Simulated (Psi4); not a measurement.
**NaF (SMILES [F][Na]) at B3LYP/cc-pVTZ**

Aim: the vertical singlet–triplet gap of NaF at B3LYP/cc-pVTZ, from 2 runs. 

The calculation is run with Psi4 1.11.

1 further run of the same task is left out (it didn't finish).

## (1) Starting point

NaF has 2 atoms, charge 0, and is taken as a singlet. As SMILES, `[F][Na]`. Geometry: relaxed at PBE0-D4/def2-TZVP.

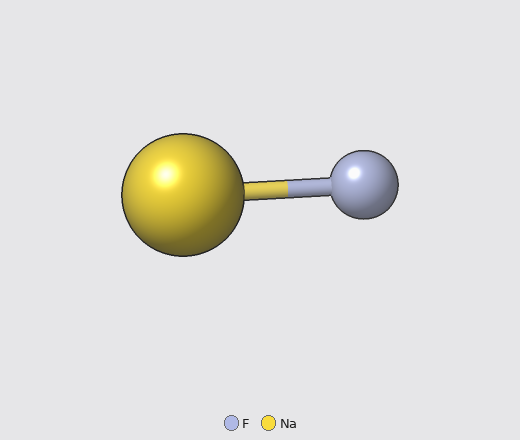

Viewed from a chosen angle; fluorine light blue, sodium yellow.

## (2) Energy and forces at B3LYP/cc-pVTZ

The input, fna.py:

```python
import psi4

psi4.set_memory(1600000000)
psi4.set_num_threads(1)
psi4.core.set_output_file('fna.out', False)

molecule = psi4.geometry("""
F     -1.51952878     0.45372324    -0.79822032
Na     1.57527570    -0.56748476     0.80596819
units au
symmetry c1
""")

options = {'basis': 'cc-pVTZ', 'puream': True, 'e_convergence': 1e-09, 'd_convergence': 1e-08, 'scf_type': 'pk', 'dft_radial_points': 99, 'dft_spherical_points': 590}
psi4.set_options(options)

result, w = psi4.gradient("B3LYP", return_wfn=True)
print('gradient / Eh bohr^-1')
print(result.np.round(6))
print(f'energy = {w.energy():.10f} Eh')
```

Run with:

```sh
$ python fna.py
```

fna.out:

```text
[...]
  Running in c1 symmetry.
[...]
  Nuclear repulsion =   27.254943567093321
[...]
  Multiplicity = 1
[...]
  Nalpha       = 10
  Nbeta        = 10
[...]
    Number of basis functions: 64
[...]
   @RKS iter   1:  -262.06725919592844   -3.20080e-01   1.08973e-02 DIIS/ADIIS
[...]
   @RKS iter  10:  -262.23338693580371   -5.11591e-13   9.17653e-10 DIIS
[...]
    Orbital Energies [Eh]
    ---------------------
    Doubly Occupied:
       1A    -38.493724     2A    -24.478558     3A     -2.229100
       4A     -1.161894     5A     -1.161894     6A     -1.160268
       7A     -0.950754     8A     -0.245616     9A     -0.237451
      10A     -0.237451
[...]
  @RKS Final Energy:  -262.23338693580371
   => Energetics <=
    Nuclear Repulsion Energy =             27.2549435670933207
    One-Electron Energy =                -423.8162864717369303
    Two-Electron Energy =                 154.5099204745772568
    DFT Exchange-Correlation Energy =     -20.1819645057373585
    Empirical Dispersion Energy =           0.0000000000000000
    VV10 Nonlocal Energy =                  0.0000000000000000
    Total Energy =                       -262.2333869358037077
[...]
 Multipole Moments:
 ------------------------------------------------------------------------------------
     Multipole            Electronic (a.u.)      Nuclear  (a.u.)        Total (a.u.)
 ------------------------------------------------------------------------------------
 L = 1.  Multiply by 2.5417464519 to convert [e a0] to [Debye]
 Dipole X            :          0.0000000            0.0000000            0.0000000
 Dipole Y            :         -0.0000000           -0.0000000           -0.0000000
 Dipole Z            :          2.9093403            0.1794646            3.0888048
 Magnitude           :                                                    3.0888048
[...]
  -Total Gradient:
     Atom            X                  Y                   Z
    ------   -----------------  -----------------  -----------------
       1        0.000000000000    -0.000000000000     0.003668939620
       2        0.000000000000    -0.000000000000    -0.003635937358
[...]
```

The script printed:

```text
gradient / Eh bohr^-1
[[ 0.       -0.        0.003669]
 [ 0.       -0.       -0.003636]]
energy = -262.2333869358 Eh
```

Run time: 18 s. Hardware: 1 thread of Intel Xeon Platinum 8375C at 2.90GHz (Ice Lake), shared host; peak memory 0.92 GiB.

## (3) The triplet, same level

The input, input.dat:

```
memory 1.6 GB

molecule mol {
  0 3
  F
  Na 1 R2

  R2 = 1.922167
  symmetry c1
}

set {
  basis                cc-pVTZ
  reference            uks
  puream               true
  e_convergence        1e-09
  d_convergence        1e-08
  scf_type             pk
  dft_radial_points    99
  dft_spherical_points 590
  maxiter              200
}

gradient("b3lyp")
print_variables()
```

Run with:

```sh
$ psi4 input.dat output.dat -n 1
```

output.dat:

```text
[...]
  Running in c1 symmetry.
[...]
  Nuclear repulsion =   27.254938752111553
[...]
  Multiplicity = 3
[...]
  Nalpha       = 11
  Nbeta        = 9
[...]
    Number of basis functions: 64
[...]
   @UKS iter   1:  -262.03218072806800   -2.85002e-01   2.22343e-03 DIIS/ADIIS
[...]
   @UKS iter   8:  -262.03786600390919   -2.91607e-11   8.04461e-09 DIIS
[...]
   @S^2 Observed:                2.001518125E+00
[...]
    Orbital Energies [Eh]
    ---------------------
    Alpha Occupied:
       1A    -38.491622     2A    -24.861693     3A     -2.229231
       4A     -1.318976     5A     -1.160413     6A     -1.159897
       7A     -1.158411     8A     -0.640297     9A     -0.559197
      10A     -0.552251    11A     -0.116413
    Alpha Virtual:
      12A     -0.023611    13A     -0.021002    14A     -0.014198
      15A      0.038724    16A      0.040240    17A      0.042394
      18A      0.058124    19A      0.094164    20A      0.094233
      21A      0.100067    22A      0.104685    23A      0.115561
      24A      0.213280    25A      0.216020    26A      0.252966
[...]
  @UKS Final Energy:  -262.03786600390919
   => Energetics <=
    Nuclear Repulsion Energy =             27.2549387521115527
    One-Electron Energy =                -420.7092715713414464
    Two-Electron Energy =                 151.4363038939238493
    DFT Exchange-Correlation Energy =     -20.0198370786031710
    Empirical Dispersion Energy =           0.0000000000000000
    VV10 Nonlocal Energy =                  0.0000000000000000
    Total Energy =                       -262.0378660039091869
[...]
 Multipole Moments:
 ------------------------------------------------------------------------------------
     Multipole            Electronic (a.u.)      Nuclear  (a.u.)        Total (a.u.)
 ------------------------------------------------------------------------------------
 L = 1.  Multiply by 2.5417464519 to convert [e a0] to [Debye]
 Dipole X            :          0.0000000            0.0000000            0.0000000
 Dipole Y            :         -0.0000000            0.0000000           -0.0000000
 Dipole Z            :         -0.8772236            0.1794646           -0.6977590
 Magnitude           :                                                    0.6977590
[...]
  -Total Gradient:
     Atom            X                  Y                   Z
    ------   -----------------  -----------------  -----------------
       1       -0.000000000000    -0.000000000000     0.052087459670
       2        0.000000000000     0.000000000000    -0.052063341211
[...]
```

It took 23 s on 1 thread of Intel Xeon Platinum 8375C at 2.90GHz (Ice Lake), shared host; peak memory 0.92 GiB.

## (4) Summary of results

At B3LYP/cc-pVTZ:

| quantity | value |
| --- | --- |
| singlet: total energy | -262.23339 Eh |
| singlet: dipole moment | 7.85 D |
| singlet: HOMO energy | -6.46 eV |
| singlet: LUMO energy | -1.79 eV |
| singlet: HOMO–LUMO gap | 4.67 eV |
| singlet: largest force on an atom | 0.189 eV/Å |
| triplet: total energy | -262.03787 Eh |
| triplet: dipole moment | 1.77 D |
| triplet: HOMO energy (highest over α and β) | -3.17 eV |
| triplet: ⟨S²⟩ | 2.002 |
| triplet: largest force on an atom | 2.678 eV/Å |
| vertical energy of the triplet above the singlet | 5.320 eV |

In words: At this shape the triplet lies 5.32 eV (513 kJ/mol) above the singlet.
